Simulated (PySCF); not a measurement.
## Run report: C₇H₄FN, NMR shielding calculation

C₇H₄FN, SMILES C#Cc1cccc(F)n1, computed with GIAO PBE0/pcSseg-1 NMR shielding, non-relativistic, gas phase (PySCF 2.14.0).

The geometry comes from this level: GFN2-xTB. Figures and captions count atoms from 1; the log counts them from 0 in places.

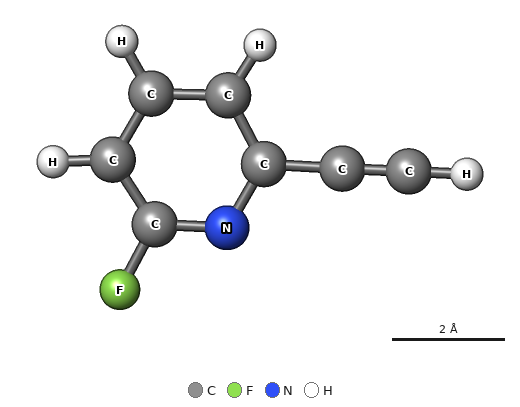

*The structure as given in the input (ball-and-stick view, seen at a tilt).*

Bond lengths as drawn: C–C 1.20 to 1.42 Å, C–F 1.34 Å, C–H 1.05 to 1.08 Å and C–N 1.31 to 1.33 Å.

Input file
```
{"job": {"kind": "nmr", "xc": "PBE0", "basis": "pcSseg-1"}, "charge": 0, "multiplicity": 1}
C      3.166544    -1.019416    -0.392764
C      2.015230    -0.699851    -0.277760
C      0.661130    -0.304072    -0.132691
C      0.337854     0.898801     0.499118
C     -0.997914     1.244679     0.619596
C     -1.967938     0.394328     0.114362
C     -1.519252    -0.771332    -0.492887
F     -2.419040    -1.626049    -0.999214
N     -0.267571    -1.125310    -0.621763
H      4.171393    -1.303899    -0.497088
H      1.120259     1.535155     0.880939
H     -1.283755     2.167507     1.102335
H     -3.021330     0.609945     0.180089
```

The first line tells a small driver script what to run in PySCF; the rest is the geometry in Å.

Launched with:
```bash
OMP_NUM_THREADS=1 python <driver script> task.json out
```

Log
```
coarse grid: 12232 points
cycle   1  E = -423.0174540883  dE =  1.778e+00  |g| = 5.893e-01  |ddm| = 3.789e+00
cycle   2  E = -422.9833431959  dE =  3.411e-02  |g| = 7.628e-01  |ddm| = 1.264e+00
cycle   3  E = -423.0869384611  dE = -1.036e-01  |g| = 8.933e-02  |ddm| = 6.600e-01
cycle   4  E = -423.0884059209  dE = -1.467e-03  |g| = 4.219e-02  |ddm| = 1.153e-01
cycle   5  E = -423.0887825292  dE = -3.766e-04  |g| = 1.675e-02  |ddm| = 4.166e-02
cycle   6  E = -423.0888415496  dE = -5.902e-05  |g| = 5.651e-03  |ddm| = 1.701e-02
cycle   7  E = -423.0888483135  dE = -6.764e-06  |g| = 2.275e-03  |ddm| = 6.020e-03
final grid: 122544 points
cycle   8  E = -423.1484183562  dE = -3.218e-05  |g| = 7.676e-03  |ddm| = 6.141e-02
cycle   9  E = -423.1483986711  dE =  1.969e-05  |g| = 1.226e-02  |ddm| = 1.860e-02
cycle  10  E = -423.1484309967  dE = -3.233e-05  |g| = 2.176e-03  |ddm| = 1.143e-02
cycle  11  E = -423.1484321362  dE = -1.140e-06  |g| = 7.311e-04  |ddm| = 2.303e-03
cycle  12  E = -423.1484322519  dE = -1.156e-07  |g| = 1.538e-04  |ddm| = 6.513e-04
cycle  13  E = -423.1484322560  dE = -4.114e-09  |g| = 5.307e-05  |ddm| = 1.764e-04
cycle  14  E = -423.1484322566  dE = -6.211e-10  |g| = 2.026e-05  |ddm| = 7.649e-05
```

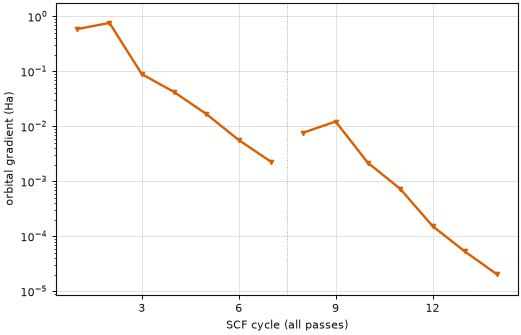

*Convergence of the self-consistent field: orbital gradient against the SCF cycle. The dotted line marks the change from a coarse to the final integration grid.*

The first 7 cycles use a coarse grid, the final grid takes over at cycle 8, and the field converges after 14 cycles in all.

```
converged SCF energy = -423.1484322566

GIAO shielding tensors (ppm)
atom      isotropic    diamagn.    paramagn.     s11        s22        s33       span
  0 C       98.250     258.973    -160.722     40.424     42.204    212.123    171.698
  1 C       99.849     246.787    -146.938     -3.269      7.096    295.720    298.990
  2 C       40.326     255.488    -215.162    -56.905     37.137    140.748    197.653
  3 C       55.317     253.949    -198.632    -53.303     47.470    171.783    225.086
  4 C       40.494     252.463    -211.968    -72.004     16.520    176.968    248.972
  5 C       72.509     257.263    -184.754    -11.952     58.245    171.235    183.187
  6 C       13.719     247.849    -234.130    -77.068     42.706     75.519    152.587
  7 F      235.819     472.532    -236.713    125.636    280.524    301.297    175.662
  8 N      -52.909     333.930    -386.839   -302.168   -108.244    251.684    553.852
  9 H       28.848      33.600      -4.752     24.483     25.196     36.865     12.382
 10 H       24.176      31.283      -7.107     21.233     23.072     28.224      6.991
 11 H       23.727      29.980      -6.254     20.776     23.805     26.598      5.822
 12 H       24.722      29.200      -4.477     21.208     25.516     27.442      6.234
```

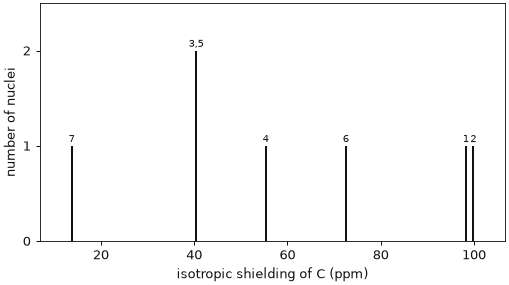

*Isotropic shieldings of the carbon nuclei in this fixed geometry, labelled by atom number; shielding grows to the right, so chemical shift grows to the left.*

The least shielded is C7 (13.7 ppm), the most shielded C2 (99.8 ppm).

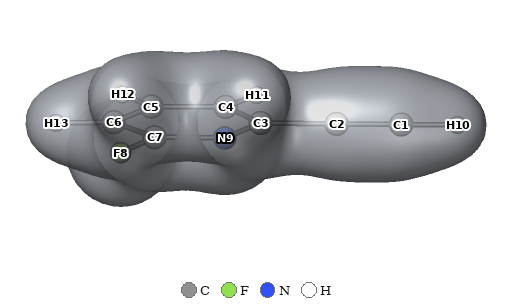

*Isosurface of the total electron density at 0.2 e/Å³ (grey), seen from the side.*

At this value the surface is in one piece. On the grid the lowest density along these lines, outside the cores, is 2.7 e/Å³ (C–C, 1.20 Å), 2.5 e/Å³ (C–N, 1.31 Å), 1.8 e/Å³ (C–F, 1.34 Å) and 2 e/Å³ (C–H, 1.05 Å).

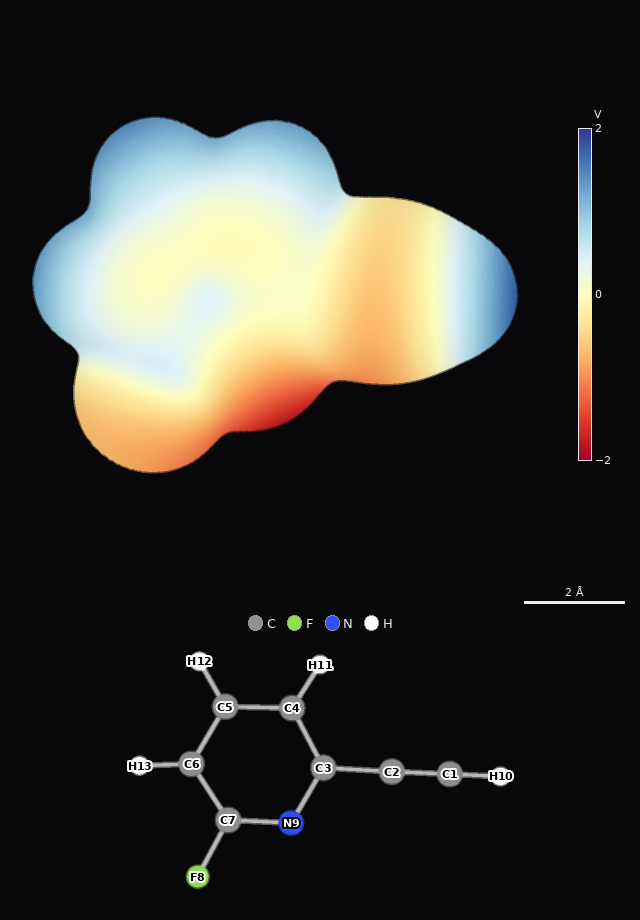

*The electrostatic potential painted on the density surface at 0.002 e/bohr³, seen face on; red is negative and blue positive. The bare structure is drawn below in the same view.*

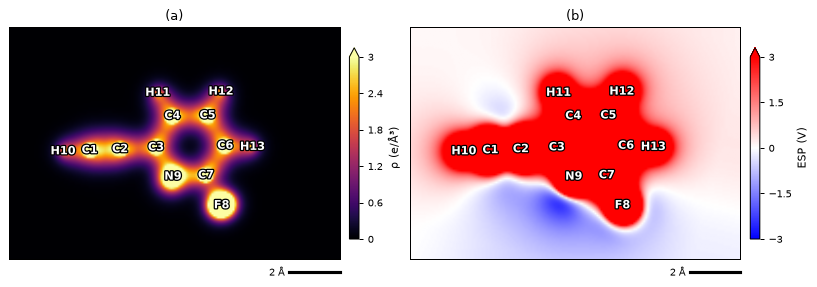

*(a) total electron density; (b) molecular electrostatic potential on the molecular plane.*

The section cuts through C, F, N and H sites. C–N (1.31 Å): ρ at the midpoint is about 2.6 e/Å³. C–F (1.34 Å): ρ is about 2.3 e/Å³ halfway. C–C (1.39 Å): ρ is about 2.1 e/Å³ halfway.

Summary

| quantity | value |
| --- | --- |
| outcome | converged |
| total energy | −423.148432 hartree |
| HOMO | −7.41 eV |
| LUMO | −1.73 eV |
| dipole moment | 3.39 D |
| isotropic shielding, C | 13.7 to 99.8 ppm |
| isotropic shielding, F | 235.8 ppm |
| isotropic shielding, N | −52.9 ppm |
| isotropic shielding, H | 23.7 to 28.8 ppm |
| hardware | 1 CPU thread, shared host |
| wall time | 21 s |
| peak memory | 0.78 GiB |

Hardware: one thread of Arm Neoverse V2. The machine was shared with other jobs.
